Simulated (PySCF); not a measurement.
Input file:

```
{"job": {"kind": "nmr", "xc": "PBE0", "basis": "pcSseg-1", "pop": false}, "charge": -1, "multiplicity": 1}
C     -0.886600    -0.853100    -0.141500
C     -0.295000     0.536600    -0.189200
F     -0.988400     1.469500     0.571600
F     -0.483600     1.098100    -1.489800
S      1.565700     0.571100     0.318500
O      1.501900    -0.035400     1.732600
O      2.012500    -0.476900    -0.659100
H     -0.539600    -1.385600    -1.025900
H     -2.011700    -0.759300    -0.266200
H     -0.766300    -1.378200     0.829400
```

Launched as:

```sh
OMP_NUM_THREADS=1 python probes_run.py task.json out
```

Geometry: GFN2-xTB, MD frame at 250 fs, 400 K.

Computed with PySCF 2.14.0, PBE0/pcSseg-1, SCF density, gas phase, non-relativistic.

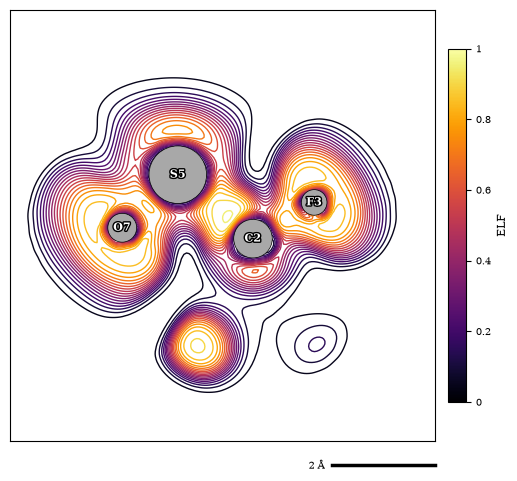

C$_{2}$H$_{3}$F$_{2}$O$_{2}$S (charge −1). Electron localisation function on the plane of atoms F3, C2 and S5. Grey discs cover the atomic cores.

### Describe what can be read from this map.

The plane passes through C, F, S and O nuclei. C–F (1.39 Å): the ELF peaks at about 0.85 between the atoms; a shared but strongly polarised pair. S–O (1.50 Å): the ELF peaks at about 0.80 between the atoms: a short, strongly polar bond. C–S (1.93 Å): the ELF peaks at about 0.95 between the atoms; a covalent bond. The ELF also peaks beside F3 and O7, away from the bonds: lone-pair regions.

Cost: the PBE0/pcSseg-1 NMR shielding run behind this (10 atoms in its input) took 55 s (wall time) on one thread of Intel Xeon at 2.5 GHz, with a peak memory of 0.69 GiB. The host was shared, so the time is rough.
